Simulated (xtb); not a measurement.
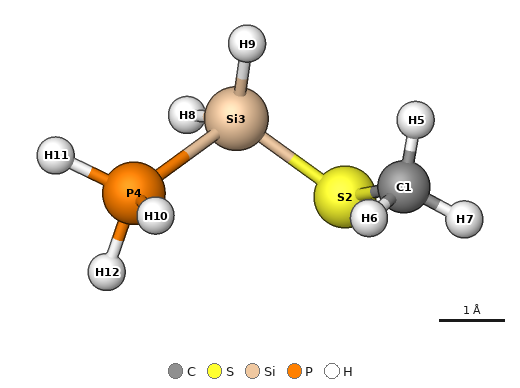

The starting structure (ball-and-stick view, seen at a tilt; atoms are numbered from 1 in the order of the input). Bond lengths as drawn: C–H 1.08 to 1.09 Å, C–S 1.83 Å, H–P 1.38 Å, H–Si 1.45 to 1.46 Å, P–Si 2.41 Å and S–Si 2.11 Å.

**Molecular dynamics, with input and output: CH₈PSSi (part 1 of 4)**

The run: molecular dynamics of CH₈PSSi, multiplicity 2. Method and program: GFN2-xTB (xtb 6.7.1).

The geometry comes from this level: GFN2-xTB.

Input file (geo.gen)
```
12 C
 C S Si P H
   1  1     -1.66802000      1.16153000      1.03086000
   2  2     -1.86486000     -0.24189000     -0.12965000
   3  3     -0.07754000     -1.33958000      0.09615000
   4  4      1.69164000     -0.22704000     -1.10701000
   5  5     -1.44006000      0.80004000      2.02730000
   6  5     -0.90019000      1.83813000      0.67094000
   7  5     -2.62649000      1.67074000      1.03850000
   8  5     -0.14673000     -2.55444000     -0.69238000
   9  5      0.54455000     -1.31814000      1.41416000
  10  5      2.07064000      1.04669000     -0.73795000
  11  5      2.93412000     -0.82150000     -1.15852000
  12  5      1.48293000     -0.01455000     -2.45240000
```

File .CHRG
```
0
```

File .UHF
```
1
```

File input.inp
```
$md
   temp=400
   time=0.5
   step=1
   dump=20
   hmass=1
   shake=0
$end
```

Command:
```bash
xtb geo.gen --gfn 2 --input input.inp --omd > run.log 2> xtb.err
```

What the program printed
```
* xtb version 6.7.1
   ID    Z sym.   atoms
    1    6 C      1
    2   16 S      2
    3   14 Si     3
    4   15 P      4
    5    1 H      5-12

           -------------------------------------------------
          |                Calculation Setup                |
           -------------------------------------------------

          program call               : xtb geo.gen --gfn 2 --input input.inp --omd
          coordinate file            : geo.gen
          omp threads                :                     1

           -------------------------------------------------
          |                 G F N 2 - x T B                 |
           -------------------------------------------------

      * Hamiltonian:
        H0-scaling (s, p, d)           1.850000    2.230000    2.230000
        zeta-weighting                 0.500000
      * Dispersion:
        s8                             2.700000
        a1                             0.520000
        a2                             5.000000
        s9                             5.000000
      * Repulsion:
        kExp                           1.500000    1.000000
        rExp                           1.000000
      * Coulomb:
        alpha                          2.000000
        third order                    shell-resolved
        anisotropic                    true
        a3                             3.000000
        a5                             4.000000
        cn-shift                       1.200000
        cn-exp                         4.000000
        max-rad                        5.000000

          ...................................................
          :                      SETUP                      :
          :.................................................:
          :  # basis functions                  42          :
          :  # atomic orbitals                  39          :
          :  # shells                           19          :
          :  # electrons                        27          :
          :  max. iterations                   250          :
          :  Hamiltonian                  GFN2-xTB          :
          :  restarted?                      false          :
          :  GBSA solvation                  false          :
          :  PC potential                    false          :
          :  electronic temp.          300.0000000     K    :
          :  accuracy                    1.0000000          :
          :  -> integral cutoff          0.2500000E+02      :
          :  -> integral neglect         0.1000000E-07      :
          :  -> SCF convergence          0.1000000E-05 Eh   :
          :  -> wf. convergence          0.1000000E-03 e    :
          :  Broyden damping             0.4000000          :
          :  net charge                          0          :
          :  unpaired electrons                  1          :
          ...................................................

 iter      E             dE          RMSdq      gap      omega  full diag
   1    -13.5522780 -0.135523E+02  0.735E+00    0.08       0.0  T
   2    -13.5931008 -0.408228E-01  0.517E+00    0.60       1.0  T
   3    -13.6865284 -0.934277E-01  0.416E+00    0.14       1.0  T
   4    -13.7333697 -0.468412E-01  0.241E+00    0.15       1.0  T
   5    -13.7318056  0.156408E-02  0.183E+00    0.14       1.0  T
   6    -13.7336976 -0.189206E-02  0.138E+00    0.16       1.0  T
   7    -13.7343194 -0.621763E-03  0.722E-01    0.16       1.0  T
   8    -13.7339683  0.351062E-03  0.409E-01    0.16       1.0  T
   9    -13.7344878 -0.519437E-03  0.135E-01    0.17       1.0  T
  10    -13.7344237  0.640645E-04  0.163E-01    0.17       1.0  T
  11    -13.7344889 -0.651519E-04  0.380E-02    0.17       1.0  T
  12    -13.7344924 -0.349053E-05  0.325E-02    0.17       1.0  T
  13    -13.7344946 -0.223748E-05  0.387E-03    0.17       7.5  T
  14    -13.7344943  0.315492E-06  0.106E-02    0.17       2.7  T
  15    -13.7344946 -0.347758E-06  0.131E-03    0.17      22.0  T
  16    -13.7344946 -0.241515E-08  0.278E-04    0.17     103.8  T
  17    -13.7344946 -0.234611E-09  0.981E-05    0.17     294.2  T

   *** convergence criteria satisfied after 17 iterations ***

         #    Occupation            Energy/Eh            Energy/eV
      -------------------------------------------------------------
         1        2.0000           -0.7356455             -20.0179
       ...           ...                  ...                  ...
         8        2.0000           -0.4899211             -13.3314
         9        2.0000           -0.4651147             -12.6564
        10        2.0000           -0.4419667             -12.0265
        11        2.0000           -0.4367445             -11.8844
        12        2.0000           -0.4042432             -11.0000
        13        2.0000           -0.3616487              -9.8410
        14        0.9619           -0.2261260              -6.1532 (HOMO)
        15        0.0348           -0.2199029              -5.9839 (LUMO)
        16        0.0033           -0.2176440              -5.9224
        17                         -0.1973445              -5.3700
        18                         -0.1724351              -4.6922
        19                         -0.1491401              -4.0583
       ...                                ...                  ...
        39                          1.1437729              31.1236
      -------------------------------------------------------------
                  HL-Gap            0.0062231 Eh            0.1693 eV
             Fermi-level           -0.2584735 Eh           -7.0334 eV

 SCC (total)                   0 d,  0 h,  0 min,  0.009 sec
 SCC setup                      ...        0 min,  0.000 sec (  0.793%)
 Dispersion                     ...        0 min,  0.000 sec (  0.449%)
 classical contributions        ...        0 min,  0.000 sec (  0.102%)
 integral evaluation            ...        0 min,  0.001 sec ( 11.592%)
 iterations                     ...        0 min,  0.006 sec ( 64.671%)
 molecular gradient             ...        0 min,  0.002 sec ( 20.809%)
 printout                       ...        0 min,  0.000 sec (  1.434%)

         :::::::::::::::::::::::::::::::::::::::::::::::::::::
         ::                     SUMMARY                     ::
         :::::::::::::::::::::::::::::::::::::::::::::::::::::
         :: total energy             -13.611063815893 Eh    ::
         :: gradient norm              0.052112615642 Eh/a0 ::
         :: HOMO-LUMO gap              0.169339214550 eV    ::
         ::.................................................::
         :: SCC energy               -13.734475754398 Eh    ::
         :: -> isotropic ES            0.016174326575 Eh    ::
         :: -> anisotropic ES          0.000443027190 Eh    ::
         :: -> anisotropic XC          0.005340046546 Eh    ::
         :: -> dispersion             -0.008117256915 Eh    ::
         :: repulsion energy           0.123411938505 Eh    ::
         :: add. restraining           0.000000000000 Eh    ::
         :: total charge              -0.000000000000 e     ::
         :::::::::::::::::::::::::::::::::::::::::::::::::::::

      -----------------------------------------------------------
     |                   =====================                   |
     |                        A N C O P T                        |
     |                   =====================                   |
     |               Approximate Normal Coordinate               |
     |                Rational Function Optimizer                |
      -----------------------------------------------------------

          ...................................................
          :                      SETUP                      :
          :.................................................:
          :   optimization level             loose          :
          :   max. optcycles                   200          :
          :   ANC micro-cycles                  20          :
          :   degrees of freedom                30          :
          :.................................................:
          :   RF solver                   davidson          :
          :   write xtbopt.log                true          :
          :   linear?                        false          :
          :   energy convergence         0.5000000E-04 Eh   :
          :   grad. convergence          0.4000000E-02 Eh/α :
          :   maximum RF displ.          1.0000000          :
          :   Hlow (freq-cutoff)         0.1000000E-01      :
          :   Hmax (freq-cutoff)         5.0000000          :
          :   S6 in model hess.         20.0000000          :
          ...................................................

generating ANC from exact Hessian ...
Using Lindh-Hessian (1995)
 Shifting diagonal of input Hessian by    1.0456461611612039E-002
 Lowest  eigenvalues of input Hessian
    0.010000    0.000000    0.000000    0.000000    0.000000    0.000000
    0.000000    0.010629    0.011479    0.011620    0.012303    0.012697
    0.013267    0.013598    0.014374    0.018448    0.032040    0.044264
 Highest eigenvalues
    0.659827    0.765869    0.770526    0.990895    1.113067    1.129644

........................................................................
.............................. CYCLE    1 ..............................
........................................................................

 iter      E             dE          RMSdq      gap      omega  full diag
   1    -13.7344946 -0.137345E+02  0.240E-04    0.17       0.0  T
   2    -13.7344946  0.222586E-08  0.755E-04    0.17      38.3  T
   3    -13.7344946 -0.234978E-08  0.110E-04    0.17     262.0  T
     SCC iter.                  ...        0 min,  0.001 sec
     gradient                   ...        0 min,  0.002 sec
 * total energy  :   -13.6110638 Eh     change        0.2252953E-10 Eh
   gradient norm :     0.0521149 Eh/α   predicted     0.0000000E+00 (-100.00%)
   displ. norm   :     0.7932281 α      lambda       -0.3406926E-01
   maximum displ.:     0.5344543 α      in ANC's #8, #7, #6, ...

........................................................................
.............................. CYCLE    2 ..............................
........................................................................

 iter      E             dE          RMSdq      gap      omega  full diag
   1    -13.7525771 -0.137526E+02  0.242E+00    1.15       0.0  T
   2    -13.7533722 -0.795095E-03  0.147E+00    1.29       1.0  T
   3    -13.7505678  0.280439E-02  0.109E+00    1.17       1.0  T
   4    -13.7549136 -0.434575E-02  0.286E-01    1.27       1.0  T
   5    -13.7549156 -0.204810E-05  0.184E-01    1.27       1.0  T
   6    -13.7549700 -0.544034E-04  0.432E-02    1.26       1.0  T
   7    -13.7549721 -0.211008E-05  0.163E-02    1.26       1.8  T
   8    -13.7549724 -0.282604E-06  0.645E-03    1.26       4.5  T
   9    -13.7549724 -0.180742E-07  0.216E-03    1.26      13.4  T
  10    -13.7549724  0.546610E-09  0.102E-03    1.26      28.3  T
  11    -13.7549724 -0.258318E-08  0.312E-04    1.26      92.4  T
  12    -13.7549724 -0.797034E-10  0.174E-04    1.26     166.1  T
     SCC iter.                  ...        0 min,  0.004 sec
     gradient                   ...        0 min,  0.002 sec
 * total energy  :   -13.6425110 Eh     change       -0.3144723E-01 Eh
   gradient norm :     0.0400252 Eh/α   predicted    -0.2775301E-01 ( -11.75%)
   displ. norm   :     0.8785637 α      lambda       -0.3062840E-01
   maximum displ.:     0.4836941 α      in ANC's #8, #6, #5, ...

........................................................................
.............................. CYCLE    3 ..............................
........................................................................

 iter      E             dE          RMSdq      gap      omega  full diag
   1    -13.7557846 -0.137558E+02  0.195E+00    2.06       0.0  T
   2    -13.7571091 -0.132451E-02  0.120E+00    2.12       1.0  T
   3    -13.7556369  0.147221E-02  0.738E-01    2.08       1.0  T
   4    -13.7575844 -0.194758E-02  0.222E-01    2.12       1.0  T
   5    -13.7575930 -0.852706E-05  0.732E-02    2.13       1.0  T
   6    -13.7575973 -0.431390E-05  0.274E-02    2.13       1.1  T
   7    -13.7575974 -0.124080E-06  0.141E-02    2.13       2.0  T
   8    -13.7575976 -0.182203E-06  0.432E-03    2.13       6.7  T
   9    -13.7575976 -0.111332E-07  0.241E-03    2.13      12.0  T
  10    -13.7575976 -0.202198E-08  0.102E-03    2.13      28.3  T
  11    -13.7575976 -0.962872E-09  0.490E-04    2.13      58.9  T
  12    -13.7575976 -0.975682E-10  0.158E-04    2.13     182.6  T
     SCC iter.                  ...        0 min,  0.004 sec
     gradient                   ...        0 min,  0.002 sec
 * total energy  :   -13.6571963 Eh     change       -0.1468530E-01 Eh
   gradient norm :     0.0513182 Eh/α   predicted    -0.2713485E-01 (  84.78%)
   displ. norm   :     0.3456850 α      lambda       -0.8396436E-02
   maximum displ.:     0.1597564 α      in ANC's #2, #5, #6, ...

........................................................................
.............................. CYCLE    4 ..............................
........................................................................
```

The xtb run behind this (12 atoms in its input) took 3.3 s of wall time on one thread of Arm Neoverse V1. The host was shared with other jobs, which can slow a run.
